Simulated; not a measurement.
**Al started on a Hf site and an O vacancy in orthorhombic Pca2_1 HfO2, 95 atoms, charge 0**

Aim: let the atoms about the defect relax, then read the frontier levels and the spin by PBEsol and HSE06.

Method: density functional theory, PAW datasets, plane waves.

## (1) The system as built

95 atoms (31 Hf, 1 Al, 63 O); a = 10.457 Å, b = 10.035 Å, c = 10.083 Å, α = 90.00°, β = 90.00°, γ = 90.00°. All atoms were shaken off their sites by about 0.02 Å along each axis. Defect site 1: (0.516, 0.634, 0.624). Defect site 2: (0.434, 0.464, 0.555). Starting moments add up to 3 μB.

Plan of the steps: (2) PBEsol relaxation at the single k point (¼, ¼, ¼), on 1 × NVIDIA H100 80GB HBM3 with 11 threads of AMD EPYC 7R13; (3) HSE06 single point at the single k point (¼, ¼, ¼), on 1 × NVIDIA H100 80GB HBM3 with 11 threads of AMD EPYC 7R13.

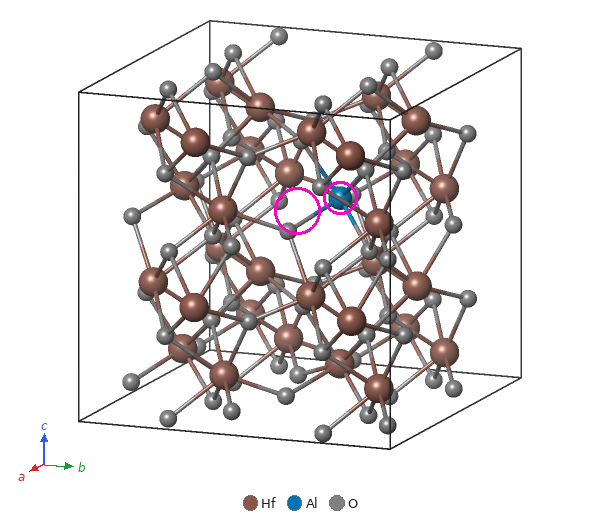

Start, viewed slightly off an axis; hafnium brown, aluminium blue, oxygen grey. Rings mark the defect. Atoms on faces are repeated.

## (2) Relaxing the atoms with PBEsol

in.yaml

```yaml
crystal:
  lattice:
    - [10.456577, 0.000000, 0.000000]
    - [0.000000, 10.034553, 0.000000]
    - [0.000000, 0.000000, 10.083143]
  atoms:
    - { symbol: Hf, position: [0.013760, 0.136853, 0.123377] }
    - { symbol: Hf, position: [0.015032, 0.136274, 0.619447] }
    - { symbol: Hf, position: [0.016144, 0.634511, 0.123913] }
    - { symbol: Hf, position: [0.017762, 0.635389, 0.621482] }
    - { symbol: Hf, position: [0.518247, 0.131013, 0.128031] }
    - { symbol: Hf, position: [0.513714, 0.135429, 0.622083] }
    - { symbol: Hf, position: [0.515577, 0.634776, 0.123986] }
    - { symbol: Hf, position: [0.482560, 0.366176, 0.374533], spin: 0.3 }
    - { symbol: Hf, position: [0.482358, 0.365073, 0.872783] }
    - { symbol: Hf, position: [0.483282, 0.868954, 0.372187] }
    - { symbol: Hf, position: [0.482705, 0.865918, 0.874303] }
    - { symbol: Hf, position: [0.981712, 0.363048, 0.372858] }
    - { symbol: Hf, position: [0.982799, 0.367450, 0.874811] }
    - { symbol: Hf, position: [0.983535, 0.869697, 0.374120] }
    - { symbol: Hf, position: [0.981595, 0.865016, 0.875458] }
    - { symbol: Hf, position: [0.265514, 0.364520, 0.123503] }
    - { symbol: Hf, position: [0.265665, 0.367639, 0.625893], spin: 0.3 }
    - { symbol: Hf, position: [0.266900, 0.865839, 0.123235] }
    - { symbol: Hf, position: [0.265237, 0.864957, 0.620613] }
    - { symbol: Hf, position: [0.766589, 0.368528, 0.121421] }
    - { symbol: Hf, position: [0.765829, 0.364803, 0.621803] }
    - { symbol: Hf, position: [0.768939, 0.866331, 0.123046] }
    - { symbol: Hf, position: [0.766541, 0.865641, 0.623863] }
    - { symbol: Hf, position: [0.235514, 0.132106, 0.374984] }
    - { symbol: Hf, position: [0.232227, 0.129758, 0.873606] }
    - { symbol: Hf, position: [0.233932, 0.632765, 0.373720] }
    - { symbol: Hf, position: [0.236638, 0.634789, 0.876289] }
    - { symbol: Hf, position: [0.733507, 0.127532, 0.376760] }
    - { symbol: Hf, position: [0.736256, 0.134814, 0.873197] }
    - { symbol: Hf, position: [0.734524, 0.633389, 0.376203] }
    - { symbol: Hf, position: [0.732939, 0.635389, 0.874366] }
    - { symbol: Al, position: [0.516680, 0.636360, 0.627226], spin: 0.3 }
    - { symbol: O, position: [0.183814, 0.037524, 0.054010] }
    - { symbol: O, position: [0.185018, 0.032840, 0.556276] }
    - { symbol: O, position: [0.183830, 0.535837, 0.054442] }
    - { symbol: O, position: [0.183217, 0.535532, 0.557636] }
    - { symbol: O, position: [0.682555, 0.034737, 0.053892] }
    - { symbol: O, position: [0.679366, 0.037133, 0.556445] }
    - { symbol: O, position: [0.685219, 0.532997, 0.053587] }
    - { symbol: O, position: [0.684432, 0.540150, 0.554667], spin: 0.3 }
    - { symbol: O, position: [0.316661, 0.468534, 0.306704] }
    - { symbol: O, position: [0.314216, 0.466346, 0.804569] }
    - { symbol: O, position: [0.316408, 0.962511, 0.305764] }
    - { symbol: O, position: [0.316622, 0.960917, 0.806397] }
    - { symbol: O, position: [0.813303, 0.468108, 0.301788] }
    - { symbol: O, position: [0.815190, 0.464700, 0.801555] }
    - { symbol: O, position: [0.817295, 0.968342, 0.302810] }
    - { symbol: O, position: [0.814701, 0.963960, 0.801660] }
    - { symbol: O, position: [0.429911, 0.464601, 0.056699] }
    - { symbol: O, position: [0.434113, 0.965842, 0.057792] }
    - { symbol: O, position: [0.435309, 0.965572, 0.556351] }
    - { symbol: O, position: [0.933106, 0.463271, 0.055197] }
    - { symbol: O, position: [0.931844, 0.462671, 0.555380] }
    - { symbol: O, position: [0.933339, 0.963954, 0.054680] }
    - { symbol: O, position: [0.931857, 0.963894, 0.558028] }
    - { symbol: O, position: [0.065979, 0.039660, 0.305481] }
    - { symbol: O, position: [0.061896, 0.034678, 0.802962] }
    - { symbol: O, position: [0.065824, 0.531893, 0.305848] }
    - { symbol: O, position: [0.067096, 0.536855, 0.806126] }
    - { symbol: O, position: [0.569086, 0.035933, 0.301776] }
    - { symbol: O, position: [0.565989, 0.036279, 0.805411] }
    - { symbol: O, position: [0.566250, 0.538416, 0.301425] }
    - { symbol: O, position: [0.567322, 0.533269, 0.803836], spin: 0.3 }
    - { symbol: O, position: [0.384241, 0.232388, 0.246763] }
    - { symbol: O, position: [0.386541, 0.232541, 0.748145] }
    - { symbol: O, position: [0.381842, 0.733119, 0.248877] }
    - { symbol: O, position: [0.382894, 0.729484, 0.747641], spin: 0.3 }
    - { symbol: O, position: [0.882708, 0.228368, 0.253104] }
    - { symbol: O, position: [0.887604, 0.230250, 0.748152] }
    - { symbol: O, position: [0.882912, 0.733106, 0.246355] }
    - { symbol: O, position: [0.886057, 0.728857, 0.748097] }
    - { symbol: O, position: [0.133332, 0.268864, 0.248864] }
    - { symbol: O, position: [0.136014, 0.269993, 0.748401] }
    - { symbol: O, position: [0.134821, 0.772826, 0.248031] }
    - { symbol: O, position: [0.135254, 0.774329, 0.748997] }
    - { symbol: O, position: [0.633172, 0.271976, 0.251785] }
    - { symbol: O, position: [0.632088, 0.271369, 0.748838] }
    - { symbol: O, position: [0.631812, 0.769279, 0.247950] }
    - { symbol: O, position: [0.632683, 0.766406, 0.748504], spin: 0.3 }
    - { symbol: O, position: [0.116878, 0.271881, 0.500709] }
    - { symbol: O, position: [0.119289, 0.272487, 0.001324] }
    - { symbol: O, position: [0.117278, 0.769732, 0.497242] }
    - { symbol: O, position: [0.115528, 0.767774, 0.998033] }
    - { symbol: O, position: [0.618749, 0.270392, 0.504189] }
    - { symbol: O, position: [0.616528, 0.270454, 0.001420] }
    - { symbol: O, position: [0.615200, 0.771764, 0.498824], spin: 0.3 }
    - { symbol: O, position: [0.618727, 0.769962, 0.001151] }
    - { symbol: O, position: [0.368895, 0.231700, 0.499671], spin: 0.3 }
    - { symbol: O, position: [0.367405, 0.229463, 0.000813] }
    - { symbol: O, position: [0.369534, 0.733757, 0.501109], spin: 0.3 }
    - { symbol: O, position: [0.366196, 0.730790, 0.000300] }
    - { symbol: O, position: [0.862914, 0.232547, 0.504856] }
    - { symbol: O, position: [0.866890, 0.231402, 0.999085] }
    - { symbol: O, position: [0.868161, 0.729301, 0.499137] }
    - { symbol: O, position: [0.868816, 0.729755, 0.996505] }
  symmetry: { detect: false }
kpoints:
  mp_grid: { grid: [1, 1, 1], shift: [0.25, 0.25, 0.25] }
hamiltonian:
  xc: pbesol
magnetization:
  spin_polarized: true
scf:
  occupations: { method: fermi_dirac, width: 0.01 }
relax:
  f_tol: 0.03
  max_steps: 80
  escape_saddle: false
  adjacent_minimum: "off"
output:
  forces: true
  eigenvalues: true
  populations: true
  write_density: true
  write_potential: true
  elf: true
  volumetric_format: npy
```

Launch:

```sh
> dft run in.yaml --threads 11 --pin off --max-ram 161500MiB --runs-dir r --events-out ev --progress --plain --backend cuda --devices 0, --max-vram 75GiB
```

The program printed, cut to the lines that bear on the results:

```text
Pseudopotentials: kind: paw
Functional definition: PBEsol
[...]
Crystal: 95 atoms, lattice volume = 1057.995 Å³
Basis set: ecut = 420 eV, 20751 PW (Γ), exchange–correlation on 144×144×144 points (8 copies of the dense FFT grid, shifted against one another)
Bands: 714, of which v1, the nominal top of the filled ones, is band 594 counted from 1 (593 counted from 0)
Symmetry: 1 space group operations
k-points: 1
[...]
Starting moments: Σ|m| = 3 μB on 10 of 95 sites
[...]
SCF iter   1: F=—  HF=-519589.954014 eV  |F-HF|=—  |Δ(HF+E_count)|=         —  Δρ=4.81e-2 (↑4.81e-2 ↓4.67e-2)  dr2=8.99e1  dr2_m=5.04e-1  M=0.988 μB ∫|m|=1.475 μB  β_m=0.30  ethr=3.10e-3  ⟨swp⟩=5.0  Hψ=4186  notcnv=0  defer=82
[...]
spin=Collinear: Resta preconditioning applied to the charge; magnetization (m = ρ↑ − ρ↓) channel mixes plain (no charge-response kernel on spin).
[... 14 lines of SCF cycles left out ...]
[...]
[... 4 atoms left out ...]
  atom  30  Hf    -0.01170895    -0.00609569     0.01859213
  atom  31  Hf     0.00516004    -0.01118634     0.00661539
  atom  32  Al    -0.00938929    -0.00203916     0.01424278
[... 7 atoms left out ...]
  atom  40  O      0.01165125     0.00201361    -0.01080666
[... 1 atom left out ...]
  atom  42  O     -0.00050577     0.00274030    -0.00136269
[... 20 atoms left out ...]
  atom  63  O     -0.00325672    -0.00165390     0.00234781
[... 3 atoms left out ...]
[...]
[... 14 atoms left out ...]
    - { symbol: Al, position: [0.5452881571236693, 0.6455898659222767, 0.6520897685686567] }
[... 7 atoms left out ...]
    - { symbol: O, position: [0.6683094951193099, 0.5361108246383239, 0.5631583628136706] }
[... 1 atom left out ...]
    - { symbol: O, position: [0.3179953956940627, 0.46365287348012474, 0.8020526009659369] }
[... 20 atoms left out ...]
    - { symbol: O, position: [0.5679233971872278, 0.5384879908683005, 0.8074219459736637] }
[... 3 atoms left out ...]
    - { symbol: O, position: [0.3981367740300179, 0.7280562420145753, 0.7346124118585704] }
[... 18 atoms left out ...]
    - { symbol: O, position: [0.6074917925440407, 0.7676129337188206, 0.5105041957735812] }
[... 3 atoms left out ...]
    - { symbol: O, position: [0.3532241305481491, 0.74503551391946, 0.48694297151765786] }
[... 5 atoms left out; the next input holds them all, rounded ...]
--- Löwdin populations: 95 sites ---
  site symbol       q [e]    m [muB]
     0     Hf     24.6161     0.0001
     1     Hf     24.6209     0.0038
[... 5 atoms left out ...]
     7     Hf     24.7150     0.2479
[... 8 atoms left out ...]
    16     Hf     24.7029     0.2236
[... 14 atoms left out ...]
    31     Al      1.9602     0.1878
[... 7 atoms left out ...]
    39      O      6.6906     0.0248
[... 1 atom left out ...]
    41      O      6.6255     0.0079
[... 20 atoms left out ...]
    62      O      6.6890     0.0123
[... 3 atoms left out ...]
    66      O      6.6891     0.0048
[... 18 atoms left out ...]
    85      O      6.6930     0.0012
[... 3 atoms left out ...]
    89      O      6.5986     0.0087
[... 5 atoms left out ...]
  spilling = 0.002650 (of n_electrons = 1187.000000)
```

It took 23 s on 1 × NVIDIA H100 80GB HBM3 with 11 threads of AMD EPYC 7R13, shared host; peak host memory 1.8 GiB.

Step by step:

```tsv
accepted step	energy change (eV)	largest force component (eV/Å)	SCF cycles
1	0.000	1.803	15
2	-1.307	0.959	7
3	-1.698	0.631	5
4	-1.966	0.291	5
5	-2.032	0.200	6
6	-2.040	0.169	6
7	-2.047	0.045	5
8	-2.048	0.062	6
9	-2.048	0.019	6
```

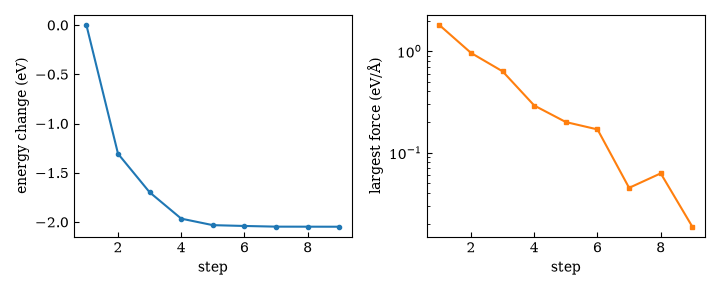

Energy and largest force component along the relaxation.

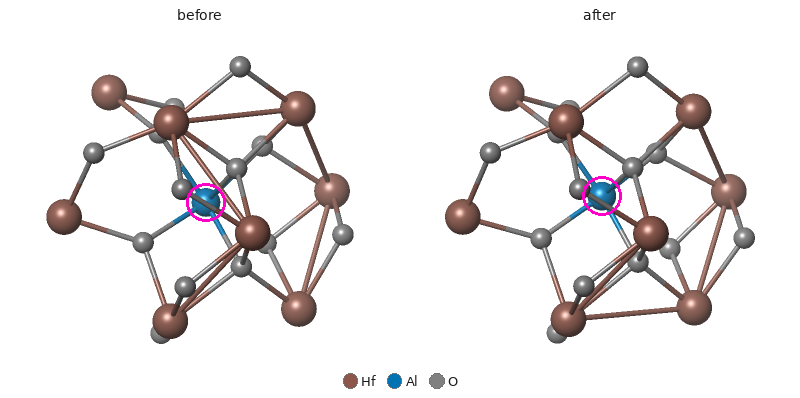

Close-up of the defect before (left) and after (right) the relaxation. The placed atom is ringed.

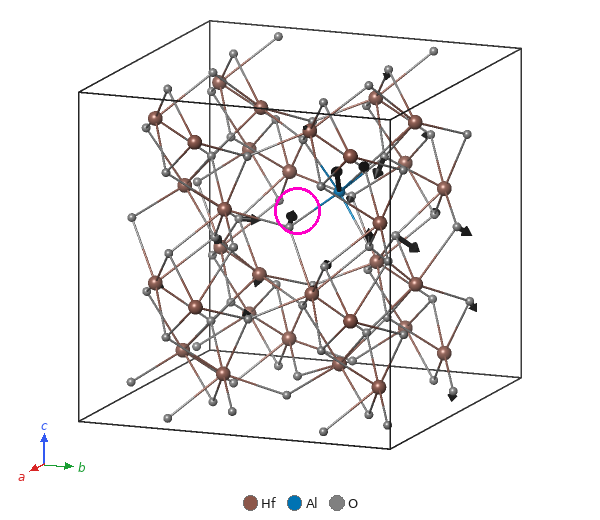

The relaxed cell; black arrows show the larger shifts of the atoms, drawn 4 times longer.

The shell about the placed atom Al32 (Å):

```tsv
atom	before (Å)	after (Å)	own shift (Å)
O79	2.161	1.890	0.107
O63	2.126	1.914	0.064
O40	2.132	1.915	0.193
O67	2.075	1.935	0.207
O86	2.141	1.990	0.149
O90	2.223	2.793	0.250
Hf31	3.365	3.051	0.078
Hf11	3.412	3.165	0.060
```

At the single k point (¼, ¼, ¼) the filled levels end at 17.484 eV and the empty ones begin at 18.428 eV, a spacing of 0.94 eV.

Largest Löwdin moments: Hf8 +0.25, Hf17 +0.22, Al32 +0.19, Hf9 +0.03, O40 +0.02.

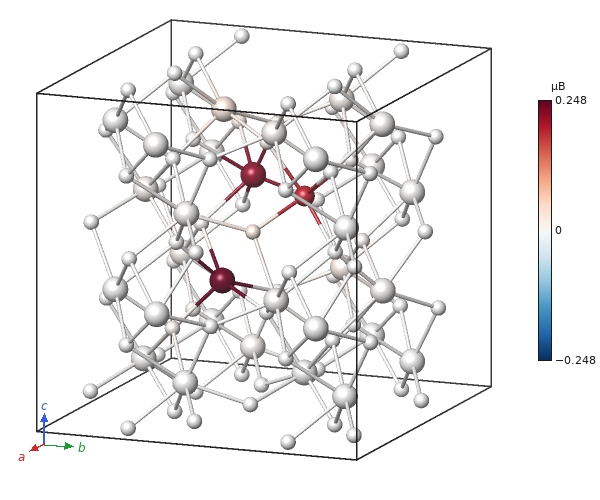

The cell with each atom coloured by its Löwdin moment.

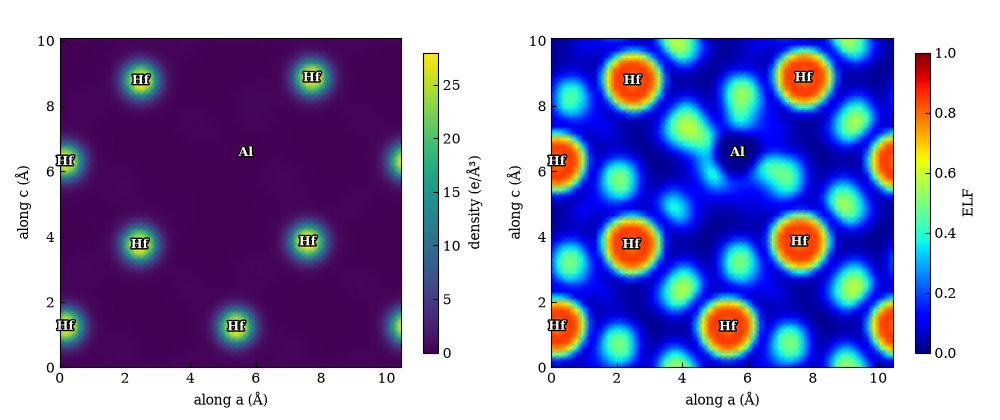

Density (left) and ELF (right) in a lattice plane of the grid's cell (edges 10.46 and 10.08 Å, at 0.632 of the third edge), which holds Hf and Al. Only atoms in the plane are labelled; the density scale stops at 28.00 e/Å³. Both are smooth fields of the valence electrons: close to the nuclei they are not physical.

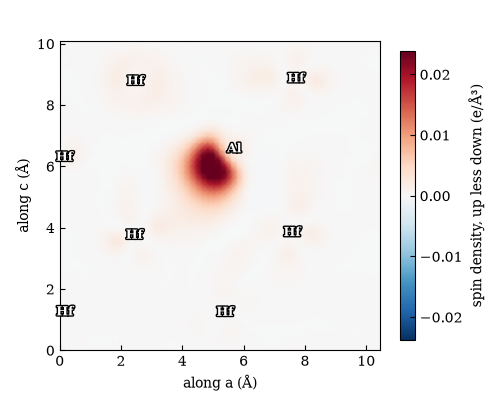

Spin density in a lattice plane of the grid's cell (edges 10.46 and 10.08 Å, at 0.632 of the third edge), which holds Hf and Al.

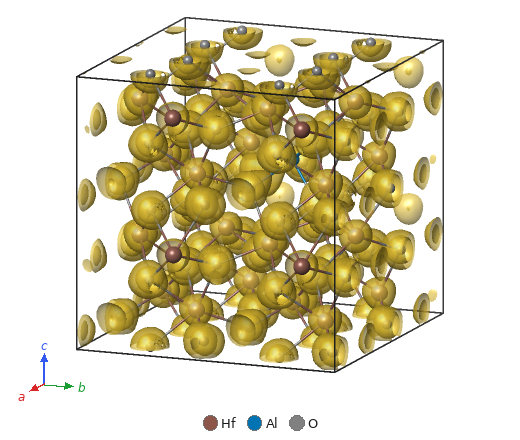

Surface of ELF = 0.80, drawn in one cell.

The highest ELF values outside the cores: 0.97 between the atoms, 2.2 Å from Hf; 0.86 on the O–Al line, 0.7 Å from O; 0.86 in the shell around O, 0.7 Å from O.

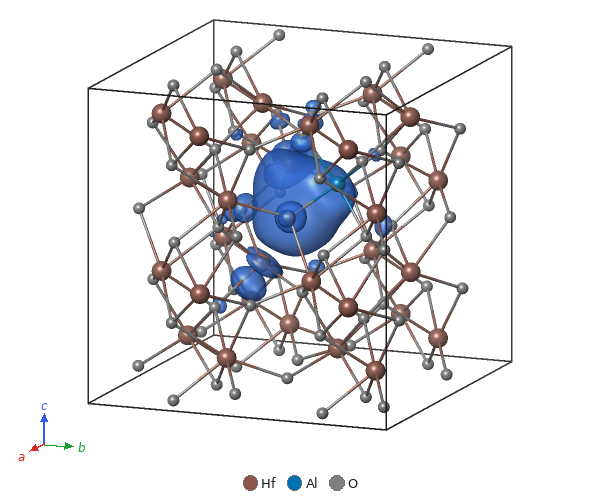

Spin density, surfaces at ±0.013 e/Å³ (up blue, down orange).

(Continued in part 2 of 2.)
